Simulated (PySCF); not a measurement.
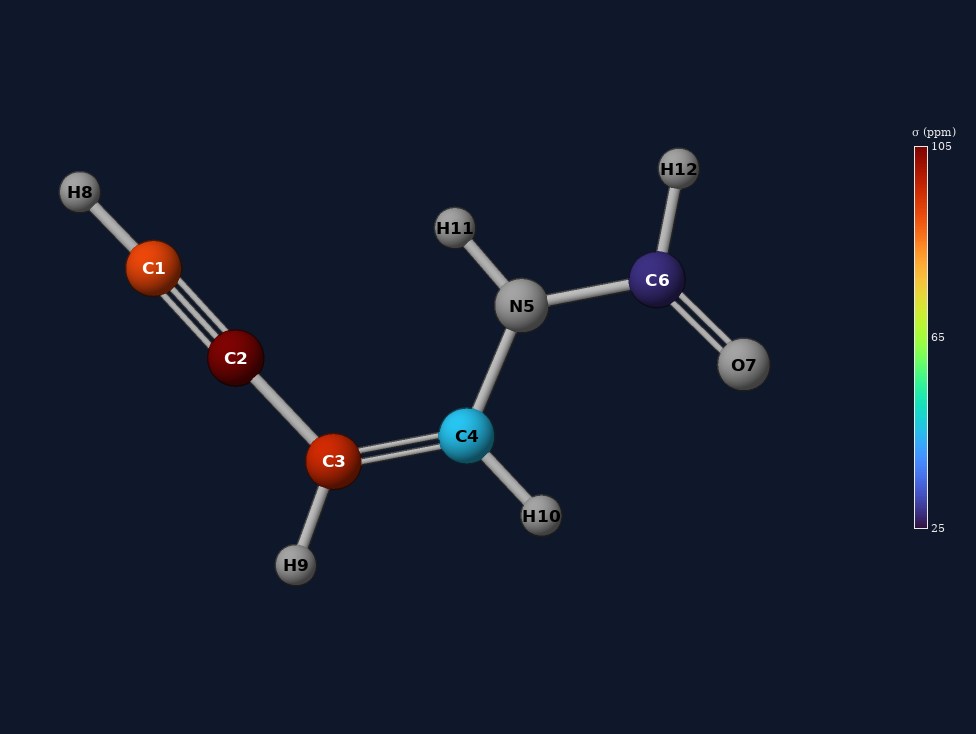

Atoms are coloured by their isotropic NMR shieldings (C only, the others grey). The geometry was computed by an optimisation with GFN2-xTB. No frequency run is at hand to confirm it as a minimum. Method: GIAO PBE0/pcSseg-1 NMR shielding, non-relativistic, gas phase (PySCF 2.14.0).

Give the isotropic NMR shieldings of the C atoms atom by atom.

| atom | σ (ppm) |
| --- | --- |
| C1 | 91.7 |
| C2 | 104.8 |
| C3 | 96.0 |
| C4 | 45.6 |
| C6 | 28.4 |

The PBE0/pcSseg-1 NMR shielding run behind this (12 atoms in its input) took 13 s of wall time on one thread (processor not recorded).
